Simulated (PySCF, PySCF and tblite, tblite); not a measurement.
# C5H9F: a scan of pseudorotation

How do energy and shieldings of C5H9F (`FC1CCCC1`) change along pseudorotation?

Computed with tblite 0.8.0 (tight binding) and PySCF 2.14.0 (DFT, with response routines of our own); each step states its level. Atoms count from 0 throughout.

## 1. The starting structure

15 atoms, charge 0, multiplicity 1; geometry from: force field or distance geometry start.

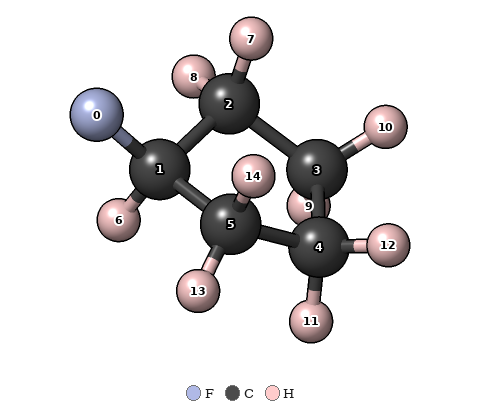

The starting geometry (fluorine light blue, carbon dark grey, hydrogen pink), atoms numbered.

## 2. GFN2-xTB relaxation, start minimum

The job: settings as JSON, then the geometry in Å.

```
{"job": {"xc": "GFN2-xTB", "basis": "xTB", "kind": "relax"}, "charge": 0, "multiplicity": 1}
F     -2.372900     0.121100     0.597700
C     -1.247100     0.075700    -0.134600
C     -0.297700     1.197300     0.261300
C      1.061600     0.717900    -0.205500
C      0.975600    -0.820400    -0.213000
C     -0.444500    -1.167700     0.219100
H     -1.494800     0.104800    -1.193900
H     -0.316000     1.360000     1.347700
H     -0.583100     2.145800    -0.208700
H      1.284100     1.083200    -1.197900
H      1.851400     1.062200     0.469100
H      1.157500    -1.187800    -1.235300
H      1.718100    -1.277200     0.445000
H     -0.819700    -2.063900    -0.277000
H     -0.477000    -1.343100     1.304000
```

The run is started by

```console
$ OMP_NUM_THREADS=1 python ens_run.py task.json out
```

The driver reads the study from task.json and runs its stages one after another.

The log of the run:

```text
step      E/eV     max force
  0    -545.29836    1.266
  1    -545.34257    0.426
  2    -545.35146    0.253
  3    -545.35733    0.202
  4    -545.35973    0.133
  5    -545.36091    0.067
  6    -545.36137    0.080
  7    -545.36174    0.072
  8    -545.36198    0.043
  9    -545.36210    0.021
 10    -545.36214    0.015
 11    -545.36218    0.018
 12    -545.36225    0.027
 13    -545.36232    0.028
 14    -545.36237    0.017
 15    -545.36240    0.008
 16    -545.36240    0.009
 17    -545.36241    0.007
 18    -545.36242    0.006
 19    -545.36242    0.005
 20    -545.36243    0.005
 21    -545.36243    0.005
 22    -545.36243    0.004
 23    -545.36244    0.005
 24    -545.36244    0.005
 25    -545.36244    0.005
 26    -545.36245    0.005
 27    -545.36245    0.005
 28    -545.36245    0.005
 29    -545.36246    0.006
 30    -545.36246    0.007
 31    -545.36247    0.007
 32    -545.36247    0.005
 33    -545.36248    0.005
 34    -545.36248    0.004
 35    -545.36248    0.002
 36    -545.30805    0.890
 37    -545.34461    0.399
 38    -545.35790    0.247
 39    -545.36140    0.122
 40    -545.36255    0.067
 41    -545.36314    0.052
 42    -545.36362    0.051
 43    -545.36400    0.043
 44    -545.36425    0.038
 45    -545.36436    0.029
 46    -545.36445    0.029
 47    -545.36455    0.026
 48    -545.36469    0.036
 49    -545.36485    0.035
 50    -545.36501    0.044
 51    -545.36520    0.052
 52    -545.36547    0.052
 53    -545.36577    0.046
 54    -545.36598    0.033
 55    -545.36611    0.030
 56    -545.36623    0.030
 57    -545.36639    0.035
 58    -545.36655    0.034
 59    -545.36665    0.023
 60    -545.36671    0.024
 61    -545.36676    0.020
 62    -545.36683    0.024
 63    -545.36690    0.023
 64    -545.36694    0.016
 65    -545.36697    0.013
 66    -545.36699    0.011
 67    -545.36701    0.013
 68    -545.36703    0.010
 69    -545.36706    0.012
 70    -545.36708    0.013
 71    -545.36711    0.015
 72    -545.36714    0.015
 73    -545.36718    0.016
 74    -545.36721    0.015
 75    -545.36726    0.017
 76    -545.36733    0.027
 77    -545.36746    0.032
 78    -545.36763    0.032
 79    -545.36788    0.046
 80    -545.36827    0.066
 81    -545.36889    0.090
 82    -545.36985    0.110
 83    -545.37157    0.124
 84    -545.35940    0.463
 85    -545.37455    0.118
 86    -545.37576    0.084
 87    -545.37727    0.130
 88    -545.37796    0.089
 89    -545.37920    0.065
 90    -545.38197    0.074
 91    -545.38411    0.170
 92    -545.38541    0.082
 93    -545.38665    0.077
 94    -545.38818    0.179
 95    -545.38977    0.113
 96    -545.39219    0.091
 97    -545.39440    0.093
 98    -545.39726    0.188
 99    -545.39792    0.162
100    -545.40044    0.170
101    -545.40221    0.098
102    -545.40345    0.070
103    -545.40490    0.091
104    -545.40535    0.142
105    -545.40645    0.071
106    -545.40713    0.076
107    -545.40797    0.066
108    -545.40852    0.048
109    -545.40874    0.030
110    -545.40892    0.031
111    -545.40906    0.027
112    -545.40923    0.027
113    -545.40935    0.025
114    -545.40942    0.024
115    -545.40947    0.014
116    -545.40950    0.011
117    -545.40953    0.013
118    -545.40955    0.013
119    -545.40957    0.013
120    -545.40958    0.009
121    -545.40958    0.006
122    -545.40959    0.004
123    -545.40959    0.003
124    -545.40959    0.002
```

The energy fell by 0.111 eV, and the atoms moved 0.72 Å (root mean square).

## 3. Relaxed scan, pseudorotation

The job: settings as JSON, then the geometry in Å.

```
{"job": {"xc": "GFN2-xTB", "basis": "xTB", "coordinate": [["phase", [1, 2, 3, 4, 5], 1]], "kind": "drive"}, "charge": 0, "multiplicity": 1}
F     -1.813034     0.202023     1.400859
C     -1.257854     0.061103     0.139864
C     -0.315130     1.234057    -0.148640
C      1.080710     0.684511     0.139509
C      0.990422    -0.752679    -0.366756
C     -0.396358    -1.210268     0.093394
H     -2.113307     0.030319    -0.543096
H     -0.571069     2.093320     0.468804
H     -0.400817     1.518935    -1.197516
H      1.864064     1.257955    -0.352698
H      1.266580     0.688792     1.214213
H      1.046402    -0.764312    -1.456677
H      1.783010    -1.387824     0.024621
H     -0.821986    -1.969173    -0.560541
H     -0.346124    -1.618930     1.103187
```

The log of the run:

```text
point  coordinate     E/eV
  0    179.900     -545.40779
  1    197.900     -545.39753
  2    215.900     -545.38428
  3    233.900     -545.37304
  4    252.000     -545.36518
  5    270.000     -545.36204
  6    288.000     -545.36486
  7    306.100     -545.37262
  8    324.100     -545.38401
  9    342.100     -545.39760
 10    360.100     -545.40751
 11    378.000     -545.40837
 12    395.900     -545.39710
 13    413.900     -545.37830
 14    431.900     -545.36170
 15    450.000     -545.35519
 16    468.100     -545.36132
 17    486.100     -545.37842
 18    504.100     -545.39684
 19    522.000     -545.40837
```

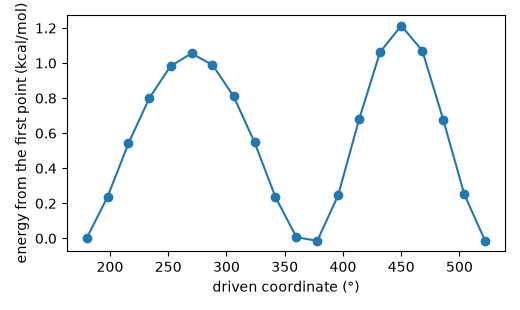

Energy along the scan.

## 4. Shieldings, coordinate held at 0.1: BHandHLYP/pcSseg-1

The job: settings as JSON, then the geometry in Å.

```
{"job": {"kind": "nmr", "xc": "BHandHLYP", "basis": "pcSseg-1", "every": 2, "pop": false}, "charge": 0, "multiplicity": 1}
F     -1.945525     0.033205     1.297117
C     -1.258721     0.114597     0.097621
C     -0.231177     1.253271     0.162643
C      1.073007     0.648588    -0.357193
C      0.997000    -0.805486     0.101735
C     -0.465680    -1.176879    -0.147244
H     -2.033150     0.276980    -0.659469
H     -0.122129     1.547639     1.206949
H     -0.546551     2.125029    -0.407928
H      1.098469     0.694428    -1.447066
H      1.949078     1.165560     0.030665
H      1.684366    -1.454385    -0.438361
H      1.223602    -0.869286     1.166711
H     -0.604954    -1.500910    -1.178825
H     -0.817663    -1.967866     0.512895
```

The log of the run:

```text
coarse grid: 12096 points
cycle   1  E = -295.5039563213  dE =  8.473e-01  |g| = 5.194e-01  |ddm| = 3.232e+00
cycle   2  E = -295.5157098321  dE = -1.175e-02  |g| = 5.303e-01  |ddm| = 6.325e-01
cycle   3  E = -295.5577237785  dE = -4.201e-02  |g| = 4.397e-02  |ddm| = 3.217e-01
cycle   4  E = -295.5580008029  dE = -2.770e-04  |g| = 2.430e-02  |ddm| = 4.348e-02
cycle   5  E = -295.5581346130  dE = -1.338e-04  |g| = 3.646e-03  |ddm| = 2.077e-02
cycle   6  E = -295.5581376696  dE = -3.057e-06  |g| = 5.338e-04  |ddm| = 3.490e-03
final grid: 115992 points
cycle   7  E = -295.5943230007  dE = -1.912e-05  |g| = 3.837e-03  |ddm| = 1.372e-02
cycle   8  E = -295.5943229622  dE =  3.856e-08  |g| = 4.054e-03  |ddm| = 5.702e-03
cycle   9  E = -295.5943262958  dE = -3.334e-06  |g| = 2.644e-04  |ddm| = 2.765e-03
cycle  10  E = -295.5943263037  dE = -7.922e-09  |g| = 1.568e-04  |ddm| = 2.906e-04
cycle  11  E = -295.5943263080  dE = -4.310e-09  |g| = 1.476e-05  |ddm| = 1.130e-04
cycle  12  E = -295.5943263081  dE = -5.093e-11  |g| = 2.704e-06  |ddm| = 1.681e-05
converged SCF energy = -295.5943263081

GIAO shielding tensors (ppm)
atom      isotropic    diamagn.    paramagn.     s11        s22        s33       span
  0 F      375.769     473.931     -98.162    331.057    380.576    415.674     84.617
  1 C       90.441     242.505    -152.064     51.712     82.978    136.632     84.920
  2 C      148.844     247.430     -98.586    122.177    153.859    170.497     48.320
  3 C      157.048     246.834     -89.786    130.997    165.236    174.912     43.916
  4 C      158.731     246.359     -87.629    137.378    165.204    173.611     36.233
  5 C      148.938     247.292     -98.354    123.512    154.140    169.163     45.651
  6 H       26.737      29.646      -2.908     23.765     26.314     30.133      6.368
  7 H       30.086      30.185      -0.099     25.908     28.616     35.733      9.825
  8 H       29.610      29.681      -0.071     25.276     27.768     35.786     10.510
  9 H       30.707      30.793      -0.085     26.074     28.461     37.587     11.512
 10 H       30.034      29.772       0.262     25.466     27.264     37.373     11.907
 11 H       30.267      29.871       0.397     25.593     27.473     37.736     12.144
 12 H       30.212      30.655      -0.443     26.067     27.943     36.627     10.560
 13 H       30.220      30.513      -0.294     25.464     28.541     36.655     11.191
 14 H       29.774      29.549       0.226     25.821     27.633     35.868     10.047
```

It took 14 s on 1 thread of Arm Neoverse V1, shared host; peak memory 0.7 GiB.

Key values: HOMO -10.36 eV, LUMO 1.93 eV; dipole 2.01 D.

## 5. Shieldings, coordinate held at 71.9: BHandHLYP/pcSseg-1

The job: settings as JSON, then the geometry in Å.

```
{"job": {"kind": "nmr", "xc": "BHandHLYP", "basis": "pcSseg-1", "every": 2, "pop": false}, "charge": 0, "multiplicity": 1}
F     -1.309955     0.051514     1.680960
C     -1.222885     0.109513     0.300917
C     -0.300575     1.252081    -0.114860
C      1.119113     0.658772    -0.115186
C      0.953162    -0.867083     0.008226
C     -0.533831    -1.142961    -0.224722
H     -2.253637     0.226291    -0.051379
H     -0.398077     2.089682     0.573866
H     -0.584958     1.590275    -1.110738
H      1.640485     0.922190    -1.034872
H      1.700816     1.046443     0.719352
H      1.579125    -1.406014    -0.700917
H      1.224372    -1.187894     1.014064
H     -0.751474    -1.240447    -1.288597
H     -0.877810    -2.037945     0.290926
```

The log of the run:

```text
coarse grid: 12096 points
cycle   1  E = -295.5057931172  dE =  8.431e-01  |g| = 5.168e-01  |ddm| = 3.234e+00
cycle   2  E = -295.5171670891  dE = -1.137e-02  |g| = 5.286e-01  |ddm| = 6.492e-01
cycle   3  E = -295.5592685316  dE = -4.210e-02  |g| = 4.448e-02  |ddm| = 3.366e-01
cycle   4  E = -295.5595576534  dE = -2.891e-04  |g| = 2.294e-02  |ddm| = 4.241e-02
cycle   5  E = -295.5596751182  dE = -1.175e-04  |g| = 4.020e-03  |ddm| = 2.024e-02
cycle   6  E = -295.5596787715  dE = -3.653e-06  |g| = 5.743e-04  |ddm| = 3.808e-03
final grid: 115992 points
cycle   7  E = -295.5951424642  dE = -1.960e-05  |g| = 3.996e-03  |ddm| = 1.484e-02
cycle   8  E = -295.5951424726  dE = -8.446e-09  |g| = 4.194e-03  |ddm| = 6.114e-03
cycle   9  E = -295.5951460445  dE = -3.572e-06  |g| = 2.576e-04  |ddm| = 2.928e-03
cycle  10  E = -295.5951460518  dE = -7.360e-09  |g| = 1.643e-04  |ddm| = 3.016e-04
cycle  11  E = -295.5951460566  dE = -4.749e-09  |g| = 1.494e-05  |ddm| = 1.200e-04
cycle  12  E = -295.5951460566  dE = -5.127e-11  |g| = 2.368e-06  |ddm| = 1.782e-05
converged SCF energy = -295.5951460566

GIAO shielding tensors (ppm)
atom      isotropic    diamagn.    paramagn.     s11        s22        s33       span
  0 F      389.866     475.794     -85.928    329.917    403.559    436.121    106.205
  1 C       88.911     241.825    -152.914     61.360     80.709    124.664     63.304
  2 C      151.012     247.235     -96.223    128.576    149.696    174.765     46.189
  3 C      162.925     245.746     -82.821    132.716    175.657    180.400     47.684
  4 C      161.362     245.725     -84.362    131.392    173.366    179.329     47.936
  5 C      149.573     247.558     -97.985    129.210    149.248    170.261     41.051
  6 H       26.845      29.586      -2.741     23.212     26.504     30.819      7.607
  7 H       29.740      29.478       0.262     25.478     27.605     36.138     10.660
  8 H       30.361      30.423      -0.062     25.485     28.398     37.200     11.715
  9 H       30.214      29.926       0.288     24.862     28.328     37.451     12.589
 10 H       29.884      29.855       0.030     24.963     27.693     36.997     12.033
 11 H       30.126      29.742       0.384     25.129     27.917     37.332     12.204
 12 H       29.872      30.189      -0.317     25.209     27.707     36.701     11.492
 13 H       30.619      30.769      -0.150     26.234     28.213     37.411     11.177
 14 H       29.791      29.671       0.120     25.746     27.251     36.375     10.628
```

Wall time 13 s (1 thread of Arm Neoverse V1, shared host); peak memory 0.69 GiB.

Key values: HOMO -10.27 eV, LUMO 1.89 eV; dipole 1.92 D.

## 6. Shieldings, coordinate held at 144.1: BHandHLYP/pcSseg-1

The job: settings as JSON, then the geometry in Å.

```
{"job": {"kind": "nmr", "xc": "BHandHLYP", "basis": "pcSseg-1", "every": 2, "pop": false}, "charge": 0, "multiplicity": 1}
F     -1.512404     0.316132     1.574320
C     -1.233607     0.165298     0.226021
C     -0.247465     1.243239    -0.213631
C      1.111958     0.633901     0.119017
C      0.955479    -0.835875    -0.277195
C     -0.521385    -1.173056    -0.008078
H     -2.205128     0.235156    -0.274534
H     -0.431315     2.181664     0.306729
H     -0.346773     1.405197    -1.286998
H      1.930479     1.120256    -0.408474
H      1.290730     0.715401     1.191685
H      1.177637    -0.957222    -1.338522
H      1.628131    -1.482787     0.282619
H     -0.968404    -1.709168    -0.843299
H     -0.633122    -1.787090     0.885346
```

The log of the run:

```text
coarse grid: 12096 points
cycle   1  E = -295.5048082038  dE =  8.477e-01  |g| = 5.189e-01  |ddm| = 3.232e+00
cycle   2  E = -295.5161378500  dE = -1.133e-02  |g| = 5.319e-01  |ddm| = 6.419e-01
cycle   3  E = -295.5586607016  dE = -4.252e-02  |g| = 4.423e-02  |ddm| = 3.302e-01
cycle   4  E = -295.5589437506  dE = -2.830e-04  |g| = 2.359e-02  |ddm| = 4.297e-02
cycle   5  E = -295.5590687285  dE = -1.250e-04  |g| = 3.862e-03  |ddm| = 2.043e-02
cycle   6  E = -295.5590721186  dE = -3.390e-06  |g| = 5.655e-04  |ddm| = 3.676e-03
final grid: 115992 points
cycle   7  E = -295.5954312751  dE = -2.041e-05  |g| = 4.043e-03  |ddm| = 1.561e-02
cycle   8  E = -295.5954312137  dE =  6.136e-08  |g| = 4.289e-03  |ddm| = 6.012e-03
cycle   9  E = -295.5954348739  dE = -3.660e-06  |g| = 2.558e-04  |ddm| = 2.916e-03
cycle  10  E = -295.5954348812  dE = -7.342e-09  |g| = 1.634e-04  |ddm| = 2.959e-04
cycle  11  E = -295.5954348861  dE = -4.856e-09  |g| = 1.388e-05  |ddm| = 1.217e-04
cycle  12  E = -295.5954348861  dE = -4.445e-11  |g| = 1.957e-06  |ddm| = 1.776e-05
converged SCF energy = -295.5954348861

GIAO shielding tensors (ppm)
atom      isotropic    diamagn.    paramagn.     s11        s22        s33       span
  0 F      377.359     475.386     -98.027    304.494    383.893    443.691    139.198
  1 C       89.958     242.333    -152.375     58.469     82.106    129.300     70.830
  2 C      148.296     247.449     -99.153    129.555    150.777    164.555     35.000
  3 C      159.220     246.145     -86.925    133.750    169.752    174.158     40.408
  4 C      159.612     246.277     -86.665    132.460    169.967    176.408     43.948
  5 C      151.049     247.197     -96.148    126.633    150.467    176.047     49.414
  6 H       26.802      29.581      -2.779     23.362     26.332     30.712      7.350
  7 H       29.771      29.642       0.129     25.847     27.171     36.295     10.448
  8 H       30.661      30.816      -0.155     26.276     28.323     37.385     11.110
  9 H       30.220      29.807       0.413     25.417     27.543     37.698     12.281
 10 H       30.098      30.480      -0.382     25.914     27.783     36.598     10.685
 11 H       30.507      30.402       0.105     25.210     28.565     37.744     12.534
 12 H       29.923      29.678       0.245     25.233     27.431     37.106     11.872
 13 H       29.909      29.979      -0.070     25.009     28.245     36.472     11.463
 14 H       29.843      29.649       0.194     25.361     28.184     35.983     10.622
```

Run time: 13 s. Hardware: 1 thread of Arm Neoverse V1, shared host; peak memory 0.75 GiB.

Key values: HOMO -10.37 eV, LUMO 1.92 eV; dipole 1.94 D.

## 7. Shieldings, coordinate held at 215.9: BHandHLYP/pcSseg-1

The job: settings as JSON, then the geometry in Å.

```
{"job": {"kind": "nmr", "xc": "BHandHLYP", "basis": "pcSseg-1", "every": 2, "pop": false}, "charge": 0, "multiplicity": 1}
F     -2.260081     0.154215     0.911198
C     -1.256155     0.042594    -0.030098
C     -0.308392     1.250396     0.034720
C      1.117195     0.675779     0.017254
C      0.953543    -0.794266    -0.378078
C     -0.385457    -1.183637     0.237162
H     -1.769012    -0.026040    -0.995921
H     -0.504201     1.806872     0.950447
H     -0.479993     1.919607    -0.807240
H      1.763573     1.213230    -0.674306
H      1.560427     0.740067     1.011434
H      0.898134    -0.887910    -1.464178
H      1.773229    -1.414412    -0.019961
H     -0.805181    -2.094048    -0.187035
H     -0.290624    -1.311417     1.316552
```

The log of the run:

```text
coarse grid: 12096 points
cycle   1  E = -295.5054556085  dE =  8.491e-01  |g| = 5.122e-01  |ddm| = 3.241e+00
cycle   2  E = -295.5181055579  dE = -1.265e-02  |g| = 5.160e-01  |ddm| = 6.488e-01
cycle   3  E = -295.5575721099  dE = -3.947e-02  |g| = 4.481e-02  |ddm| = 3.305e-01
cycle   4  E = -295.5578553851  dE = -2.833e-04  |g| = 2.452e-02  |ddm| = 4.360e-02
cycle   5  E = -295.5579920413  dE = -1.367e-04  |g| = 3.584e-03  |ddm| = 2.141e-02
cycle   6  E = -295.5579950240  dE = -2.983e-06  |g| = 5.038e-04  |ddm| = 3.447e-03
final grid: 115992 points
cycle   7  E = -295.5933390309  dE = -1.965e-05  |g| = 3.851e-03  |ddm| = 1.477e-02
cycle   8  E = -295.5933389332  dE =  9.769e-08  |g| = 4.119e-03  |ddm| = 5.795e-03
cycle   9  E = -295.5933423181  dE = -3.385e-06  |g| = 2.690e-04  |ddm| = 2.847e-03
cycle  10  E = -295.5933423266  dE = -8.490e-09  |g| = 1.587e-04  |ddm| = 3.145e-04
cycle  11  E = -295.5933423311  dE = -4.463e-09  |g| = 1.414e-05  |ddm| = 1.170e-04
cycle  12  E = -295.5933423311  dE = -4.957e-11  |g| = 2.901e-06  |ddm| = 1.700e-05
converged SCF energy = -295.5933423311

GIAO shielding tensors (ppm)
atom      isotropic    diamagn.    paramagn.     s11        s22        s33       span
  0 F      389.376     472.497     -83.121    372.683    391.944    403.502     30.819
  1 C       89.654     242.687    -153.033     44.622     81.880    142.461     97.839
  2 C      153.463     247.424     -93.961    122.147    160.703    177.538     55.391
  3 C      160.866     246.379     -85.512    136.822    169.329    176.448     39.625
  4 C      159.689     247.128     -87.438    134.436    170.266    174.366     39.930
  5 C      149.438     247.435     -97.997    125.335    156.782    166.195     40.860
  6 H       26.773      29.930      -3.157     24.089     26.685     29.544      5.455
  7 H       29.963      29.867       0.096     25.774     28.341     35.773      9.998
  8 H       29.766      30.000      -0.234     25.062     28.304     35.931     10.869
  9 H       30.263      29.875       0.388     25.475     27.812     37.502     12.027
 10 H       30.053      30.434      -0.380     25.356     28.180     36.624     11.268
 11 H       30.627      30.890      -0.263     26.184     28.415     37.281     11.097
 12 H       30.155      29.855       0.300     25.620     27.388     37.457     11.837
 13 H       29.789      29.778       0.011     25.774     27.528     36.065     10.291
 14 H       30.206      30.563      -0.357     26.733     28.471     35.413      8.680
```

Wall time 13 s (1 thread of Arm Neoverse V1, shared host); peak memory 0.75 GiB.

Key values: HOMO -10.29 eV, LUMO 1.88 eV; dipole 2.05 D.

[end of part 1 of 4]
